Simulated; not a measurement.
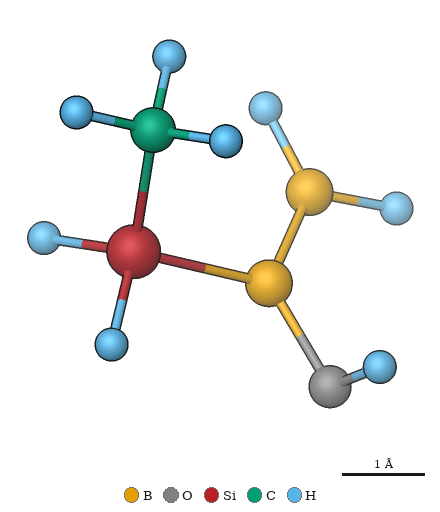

Starting structure of CH8B2OSi (coarse preliminary run). A ball-and-stick model, seen from a free direction.

The start comes from a force field.

Theory: RKS PBE-D4/def2-SVP.

Input file:
```yaml
crystal:
  periodic: [false, false, false]
  atoms:
    - {symbol: B, position_ang: [-1.719400, 0.855000, 0.785800]}
    - {symbol: B, position_ang: [-1.151700, -0.158900, -0.344200]}
    - {symbol: O, position_ang: [-1.909800, -0.423200, -1.593500]}
    - {symbol: Si, position_ang: [0.613200, -1.041000, -0.003500]}
    - {symbol: C, position_ang: [1.894800, 0.212200, 0.173200]}
    - {symbol: H, position_ang: [-2.796600, 1.457600, 0.565200]}
    - {symbol: H, position_ang: [-1.153300, 1.118300, 1.779600]}
    - {symbol: H, position_ang: [-1.495500, 0.261200, -2.231500]}
    - {symbol: H, position_ang: [0.862700, -1.923700, -1.084200]}
    - {symbol: H, position_ang: [0.433000, -1.839600, 1.259300]}
    - {symbol: H, position_ang: [2.847100, -0.294300, 0.401700]}
    - {symbol: H, position_ang: [1.675000, 0.895400, 1.061200]}
    - {symbol: H, position_ang: [1.921100, 0.846400, -0.754500]}
basis:
  gaussian: {orbitals: def2-SVP}
hamiltonian: {xc: pbe, dispersion: d4}
relax: {f_tol: 0.03, max_steps: 200}
```

Run as
```bash
dft run in.yaml --threads 4 --pin off --events-out ev --progress --plain --max-ram 10444MiB
```

### What does the optimiser find from here?

Over 37 accepted moves (38 points after the start) the energy falls by 235.0 kJ/mol. The largest force component goes from 3.2 to 0.029 eV/Å. The line search rejected the trial step at point 5 of the run, counted from 0. The atom that moves furthest after the best rigid fit is H6 (1.83 Å). Largest moves by element: H 1.83 Å, O 0.98 Å, B 0.95 Å, Si 0.68 Å, C 0.08 Å. Near-neighbour distances that change, for instance: B1–Si4 3.108 → 2.080 Å, B2–Si4 2.002 → 2.552 Å, B2–O3 1.485 → 1.311 Å, Si4–H9 1.418 → 1.530 Å. New bonds form: B1–Si4 (3.11 → 2.08 Å). Among the angles between lasting bonds that change: B1–B2–O3 121.3° → 170.1°, B2–O3–H8 101.5° → 115.1°, B2–B1–H6 118.6° → 110.8°. The run took 54 s on 4 threads of Intel Xeon Platinum 8259CL @ 2.50GHz (shared host).

Final geometry:

```xyz
13

B    -1.4207    0.5224    0.7458
B    -1.5977    0.5346   -0.8204
O    -1.6286    0.3519   -2.1185
Si    0.2158   -0.7287    0.4560
C     1.8296    0.2428    0.2180
H    -2.2930   -0.1569    1.2768
H    -0.9796    1.4995    1.3295
H    -1.0219   -0.3422   -2.4562
H     0.0810   -1.6437   -0.7623
H     0.3497   -1.6734    1.6259
H     2.6990   -0.4330    0.0882
H     2.0162    0.8864    1.1020
H     1.7708    0.9059   -0.6702
```

After the run, drawn alike:

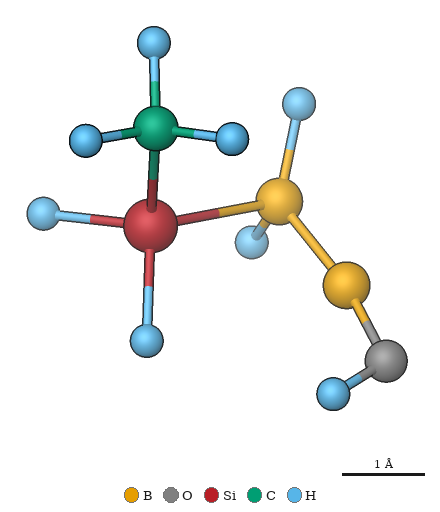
